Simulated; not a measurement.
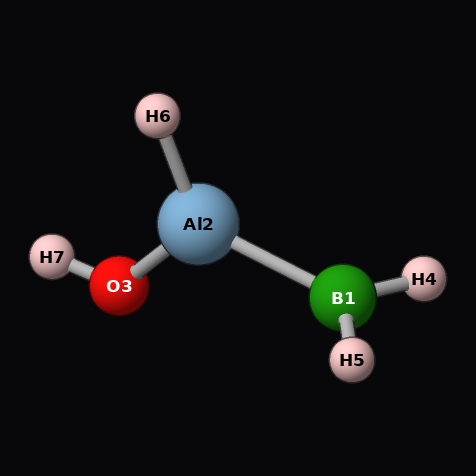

The questions are on Mulliken charges. Computed geometry: PBE-D4/def2-SVP optimisation. No frequency run is at hand to confirm it as a minimum. Properties computed with RKS PBE-D4/def2-SVP.

List the Mulliken charges.

```json
{"atom": "B1", "value (e)": "−0.21"}
{"atom": "Al2", "value (e)": "0.54"}
{"atom": "O3", "value (e)": "−0.40"}
{"atom": "H4", "value (e)": "0.03"}
{"atom": "H5", "value (e)": "0.03"}
{"atom": "H6", "value (e)": "−0.16"}
{"atom": "H7", "value (e)": "0.18"}
```

Mulliken values depend strongly on the basis set and can even reverse the polarity of a bond.

Cost: the run behind this (7 atoms in its input) needed 8.5 s on 2 threads of Arm Neoverse V1. The host was shared, and the program was a development build.
